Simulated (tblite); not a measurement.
## C₅H₁₃BN₂O: geometry relaxation (part 1 of 2)

System: C₅H₁₃BN₂O, SMILES CCC(=O)N(C)BNC.
Method: GFN2-xTB geometry optimisation, gas phase (tblite 0.8.0).

It belongs to a series of runs on one base structure; here: H on C replaced by C2H5.

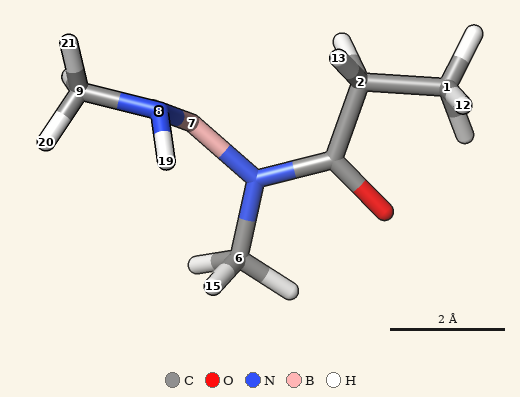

The structure as given in the input (stick view, seen at a tilt; atoms are numbered from 1 in the order of the input).

The input:
```
{"job": {"kind": "relax", "xc": "GFN2-xTB", "basis": "xTB"}, "charge": 0, "multiplicity": 1}
C     -3.292100    -0.801900     0.300800
C     -1.782000    -0.933600     0.290500
C     -1.276300     0.249300    -0.442500
O     -2.167300     1.072400    -0.894700
N      0.089500     0.511300    -0.672800
C      0.413100     1.711900    -1.424900
B      1.211200    -0.388600    -0.201300
N      1.794900    -0.110200     1.175000
C      3.183000    -0.521500     1.126600
H     -3.786900    -1.792000     0.329600
H     -3.603300    -0.251500    -0.619600
H     -3.563000    -0.145700     1.145700
H     -1.382900    -0.993300     1.332900
H     -1.465200    -1.884800    -0.229300
H      0.879800     2.482300    -0.764300
H     -0.479600     2.167000    -1.884400
H      1.136900     1.524000    -2.235000
H      1.881900    -0.960500    -0.987600
H      1.688000     0.914700     1.379600
H      3.798600     0.390200     1.026800
H      3.376700    -1.082600     2.048600
H      3.334600    -1.137500     0.199600
```

The first line tells a small driver script what to run in tblite; the rest is the geometry in Å.

Run on 1 CPU thread, shared host.

Launch command:
```bash
OMP_NUM_THREADS=1 python <driver script> task.json out
```

Log:
```
step      E/eV     max force
  0    -774.84993    4.691
  1    -775.45757    3.574
  2    -775.72419    1.570
  3    -775.93294    1.452
  4    -776.11881    1.072
  5    -776.19625    0.970
  6    -776.32873    0.920
  7    -776.39754    0.701
  8    -776.43879    0.616
  9    -776.46662    0.486
 10    -776.49153    0.502
 11    -776.51217    0.406
 12    -776.52573    0.195
 13    -776.53190    0.204
 14    -776.53866    0.249
 15    -776.54744    0.259
 16    -776.55743    0.244
 17    -776.56743    0.254
 18    -776.57592    0.206
 19    -776.58312    0.221
 20    -776.58884    0.176
 21    -776.59237    0.139
 22    -776.59510    0.135
 23    -776.59812    0.130
 24    -776.60155    0.149
 25    -776.60549    0.147
 26    -776.61050    0.182
 27    -776.61761    0.224
 28    -776.62689    0.251
 29    -776.63637    0.271
 30    -776.64417    0.239
 31    -776.65137    0.184
 32    -776.65985    0.201
 33    -776.66865    0.186
 34    -776.67500    0.152
 35    -776.67893    0.128
 36    -776.68214    0.121
 37    -776.68497    0.146
 38    -776.68698    0.152
 39    -776.68922    0.104
 40    -776.69138    0.092
 41    -776.69354    0.111
 42    -776.69717    0.171
 43    -776.70159    0.183
 44    -776.70602    0.134
 45    -776.71018    0.149
 46    -776.71459    0.205
 47    -776.71931    0.174
 48    -776.72429    0.159
 49    -776.72908    0.123
 50    -776.73188    0.182
 51    -776.73578    0.159
 52    -776.73872    0.113
 53    -776.74281    0.123
 54    -776.74509    0.119
 55    -776.74837    0.097
 56    -776.75002    0.083
 57    -776.75142    0.093
 58    -776.75291    0.091
 59    -776.75507    0.123
 60    -776.75777    0.126
 61    -776.76037    0.102
 62    -776.76230    0.093
 63    -776.76352    0.089
 64    -776.76491    0.102
 65    -776.76717    0.097
 66    -776.76954    0.097
 67    -776.77171    0.114
 68    -776.77372    0.133
 69    -776.77605    0.160
 70    -776.77959    0.176
 71    -776.78423    0.226
 72    -776.78909    0.187
 73    -776.79432    0.210
 74    -776.80030    0.138
 75    -776.80508    0.136
 76    -776.81058    0.180
 77    -776.81635    0.209
 78    -776.82097    0.279
 79    -776.82518    0.180
 80    -776.83011    0.204
 81    -776.83358    0.155
 82    -776.83944    0.121
 83    -776.84253    0.152
 84    -776.84653    0.139
 85    -776.85069    0.143
 86    -776.85428    0.193
 87    -776.85918    0.184
 88    -776.86355    0.138
 89    -776.86826    0.143
 90    -776.87227    0.157
 91    -776.87590    0.150
 92    -776.87861    0.165
 93    -776.88087    0.126
 94    -776.88272    0.074
 95    -776.88352    0.103
 96    -776.88480    0.088
 97    -776.88614    0.137
 98    -776.88806    0.117
 99    -776.88926    0.127
100    -776.89041    0.109
101    -776.89192    0.131
102    -776.89361    0.152
103    -776.89525    0.168
104    -776.89716    0.186
105    -776.89912    0.137
106    -776.90108    0.128
107    -776.90284    0.095
108    -776.90480    0.127
109    -776.90680    0.141
110    -776.90858    0.177
111    -776.91007    0.136
112    -776.91105    0.079
113    -776.91205    0.077
114    -776.91315    0.069
115    -776.91412    0.077
116    -776.91469    0.065
117    -776.91509    0.058
118    -776.91545    0.044
119    -776.91587    0.064
120    -776.91636    0.054
121    -776.91685    0.055
122    -776.91734    0.063
123    -776.91798    0.082
124    -776.91894    0.082
125    -776.92031    0.073
126    -776.92163    0.073
127    -776.92247    0.116
128    -776.92304    0.076
129    -776.92365    0.060
130    -776.92459    0.051
131    -776.92522    0.051
132    -776.92570    0.043
133    -776.92598    0.044
134    -776.92625    0.067
135    -776.92663    0.062
136    -776.92700    0.046
137    -776.92733    0.042
138    -776.92764    0.043
139    -776.92797    0.072
140    -776.92843    0.089
141    -776.92903    0.087
142    -776.92979    0.087
143    -776.93061    0.068
144    -776.93140    0.064
145    -776.93203    0.075
146    -776.93273    0.086
147    -776.93336    0.042
148    -776.93374    0.040
149    -776.93407    0.038
150    -776.93439    0.040
151    -776.93473    0.040
152    -776.93500    0.032
153    -776.93523    0.026
154    -776.93539    0.025
155    -776.93552    0.029
156    -776.93563    0.027
157    -776.93577    0.029
158    -776.93594    0.030
159    -776.93620    0.034
160    -776.93654    0.041
161    -776.93698    0.054
162    -776.93748    0.061
163    -776.93800    0.057
164    -776.93861    0.065
165    -776.93932    0.058
166    -776.94021    0.056
167    -776.94084    0.044
168    -776.94130    0.042
169    -776.94165    0.035
170    -776.94195    0.032
171    -776.94219    0.032
172    -776.94236    0.036
173    -776.94250    0.026
174    -776.94263    0.017
175    -776.94275    0.017
176    -776.94281    0.018
177    -776.94292    0.021
178    -776.94303    0.025
179    -776.94317    0.031
180    -776.94334    0.029
181    -776.94356    0.038
182    -776.94379    0.036
183    -776.94404    0.035
184    -776.94426    0.031
185    -776.94444    0.030
186    -776.94459    0.029
187    -776.94472    0.034
188    -776.94483    0.034
189    -776.94492    0.023
190    -776.94499    0.018
191    -776.94505    0.022
192    -776.94512    0.022
193    -776.94518    0.015
194    -776.94522    0.014
195    -776.94525    0.012
196    -776.94527    0.010
197    -776.94528    0.008
```

Trajectory as extended XYZ (Å, eV, eV/Å), 10 of the 198 frames kept, from step=0 to step=197:
```
22
Properties=species:S:1:pos:R:3:forces:R:3 step=0 energy=-774.84993
C    -3.2921   -0.8019    0.3008   -0.8360  -0.1090  -0.0680
C    -1.7820   -0.9336    0.2905    0.6970  -1.3770   0.3070
C    -1.2763    0.2493   -0.4425   -0.9530   4.0380  -2.1890
O    -2.1673    1.0724   -0.8947    3.6450  -1.9980   1.0800
N     0.0895    0.5113   -0.6728   -1.7280  -1.3200   0.6460
C     0.4131    1.7119   -1.4249    0.4900   0.5790  -0.0530
B     1.2112   -0.3886   -0.2013   -0.2090   2.1580   1.6070
N     1.7949   -0.1102    1.1750   -1.1990   0.8540  -3.8580
C     3.1830   -0.5215    1.1266    0.4580   0.0450   0.0790
H    -3.7869   -1.7920    0.3296    0.1710   0.6950   0.2730
H    -3.6033   -0.2515   -0.6196    0.0480  -0.7390   0.7210
H    -3.5630   -0.1457    1.1457   -0.2110  -0.5880  -0.3380
H    -1.3829   -0.9933    1.3329   -0.0800   0.1200  -0.7580
H    -1.4652   -1.8848   -0.2293   -0.1410   0.8570   0.3680
H     0.8798    2.4823   -0.7643   -0.3130  -0.4680  -0.2380
H    -0.4796    2.1670   -1.8844    0.1090  -0.4520   0.3940
H     1.1369    1.5240   -2.2350   -0.1970  -0.2580   0.2900
H     1.8819   -0.9605   -0.9876   -0.6710  -0.2020   0.1170
H     1.6880    0.9147    1.3796   -0.1230  -1.6260   0.2960
H     3.7986    0.3902    1.0268    0.1930  -0.6220   0.2990
H     3.3767   -1.0826    2.0486    0.5010   0.1090  -0.3030
H     3.3346   -1.1375    0.1996    0.3480   0.3020   1.3260
22
Properties=species:S:1:pos:R:3:forces:R:3 step=22 energy=-776.59510
C    -3.3000   -0.8816    0.3546    0.0010  -0.0060   0.0110
C    -1.7823   -0.8297    0.2123    0.0490  -0.0840   0.0310
C    -1.3331    0.4302   -0.5104    0.0210  -0.0260  -0.0130
O    -2.1344    1.2305   -0.9584   -0.0060   0.0830  -0.0100
N     0.0067    0.5877   -0.6326   -0.0130  -0.0080  -0.0160
C     0.4479    1.7426   -1.4028    0.0240   0.0070  -0.0060
B     1.1515   -0.2996   -0.3113   -0.0210  -0.0070   0.0600
N     1.9249   -0.0120    0.7932    0.0370   0.0080  -0.0170
C     3.2408   -0.5032    1.1525   -0.0420  -0.0030   0.0080
H    -3.6418   -1.8996    0.5250    0.0210  -0.0050   0.0270
H    -3.7639   -0.4981   -0.5504    0.0090  -0.0270  -0.0200
H    -3.6296   -0.2604    1.1830    0.0060   0.0310   0.0030
H    -1.3014   -0.8814    1.1875    0.0860   0.0250   0.0980
H    -1.4260   -1.6832   -0.3641    0.0410  -0.0670  -0.1030
H     0.9310    2.4833   -0.7623    0.0100  -0.0020   0.0210
H    -0.4302    2.1887   -1.8706    0.0050   0.0210   0.0190
H     1.1523    1.4236   -2.1713    0.0300   0.0390  -0.0340
H     1.4874   -1.1350   -1.0630   -0.0360  -0.0490  -0.0010
H     1.6119    0.6941    1.4449   -0.0300   0.0690  -0.0100
H     3.9489    0.3308    1.1782    0.0070  -0.0560  -0.0110
H     3.2370   -0.9745    2.1388   -0.0760   0.0150   0.0030
H     3.5920   -1.2339    0.4263   -0.1210   0.0440  -0.0400
22
Properties=species:S:1:pos:R:3:forces:R:3 step=44 energy=-776.70602
C    -3.1531   -0.9795    0.4120    0.1020   0.0530  -0.0260
C    -1.6640   -0.8428    0.1172    0.0430   0.0340  -0.0130
C    -1.3233    0.4690   -0.5783   -0.0190   0.0200   0.0150
O    -2.1569    1.2996   -0.8830   -0.0030   0.0160  -0.0810
N     0.0070    0.6251   -0.7930   -0.0250   0.0380   0.0660
C     0.4741    1.8610   -1.3978   -0.0440   0.0160   0.0190
B     1.0412   -0.3088   -0.3237   -0.0260   0.0080   0.0140
N     1.8977    0.1160    0.6676    0.0720   0.0020  -0.0340
C     3.0537   -0.5741    1.1836    0.0980  -0.0340   0.0720
H    -3.3698   -1.9566    0.8423   -0.0060   0.0740  -0.0420
H    -3.7188   -0.8507   -0.5071   -0.0290  -0.0390   0.0330
H    -3.4639   -0.2043    1.1093   -0.0200  -0.0380  -0.0250
H    -1.0813   -0.8811    1.0414   -0.0360  -0.0900  -0.0130
H    -1.3167   -1.6473   -0.5352   -0.0650  -0.0460   0.0650
H     0.9790    2.4906   -0.6612    0.0620   0.0110  -0.0390
H    -0.3806    2.4102   -1.7890   -0.0910  -0.0500   0.0020
H     1.1616    1.6275   -2.2138   -0.0070   0.0650   0.0630
H     1.1590   -1.3784   -0.7851    0.0150  -0.0380  -0.0230
H     1.7618    1.0015    1.1350   -0.0730   0.0390  -0.0890
H     3.8999    0.1093    1.2388    0.1310   0.0190  -0.0180
H     2.8689   -0.9631    2.1868   -0.0400  -0.0300   0.0790
H     3.3140   -1.4038    0.5323   -0.0390  -0.0310  -0.0220
22
Properties=species:S:1:pos:R:3:forces:R:3 step=66 energy=-776.76954
C    -3.1348   -0.9683    0.3921   -0.0260   0.0230   0.0120
C    -1.6517   -0.9139    0.0570   -0.0040   0.0100  -0.0150
C    -1.3090    0.3846   -0.6586    0.0140  -0.0170  -0.0240
O    -2.1666    1.1209   -1.1060    0.0050   0.0540  -0.0260
N     0.0225    0.6723   -0.7151    0.0390  -0.0450  -0.0390
C     0.3930    1.9537   -1.2944   -0.0200  -0.0400   0.0010
B     1.0530   -0.2552   -0.2592    0.0270  -0.0820  -0.0240
N     2.0959    0.1973    0.5255   -0.0130  -0.0260   0.0450
C     3.0739   -0.6173    1.2098    0.0590  -0.0300  -0.0380
H    -3.3805   -1.8734    0.9402    0.0180  -0.0430   0.0030
H    -3.7221   -0.9320   -0.5182   -0.0510  -0.0180  -0.0800
H    -3.4090   -0.1058    0.9914   -0.0230   0.0300   0.0720
H    -1.0473   -0.9960    0.9622   -0.0190   0.0120  -0.0210
H    -1.3826   -1.7401   -0.6039   -0.0060  -0.0250   0.0120
H     0.9185    2.5823   -0.5722   -0.0290  -0.0240  -0.0100
H    -0.5269    2.4489   -1.6064    0.0190   0.0500   0.0080
H     1.0317    1.8010   -2.1676    0.0040   0.0210   0.0540
H     1.0096   -1.3902   -0.5542   -0.0240   0.0070   0.0790
H     2.1377    1.1649    0.8055    0.0110   0.0710   0.0440
H     4.0544   -0.1379    1.2075   -0.0040   0.0090  -0.0170
H     2.7749   -0.7935    2.2497    0.0430   0.0470  -0.0310
H     3.1549   -1.5827    0.7140   -0.0200   0.0170  -0.0070
```

The GFN2-xTB geometry optimisation behind this (22 atoms in its input) took 1.6 s of wall time on one thread of Arm Neoverse V1, with a peak memory of 0.18 GiB. The machine was shared with other jobs.
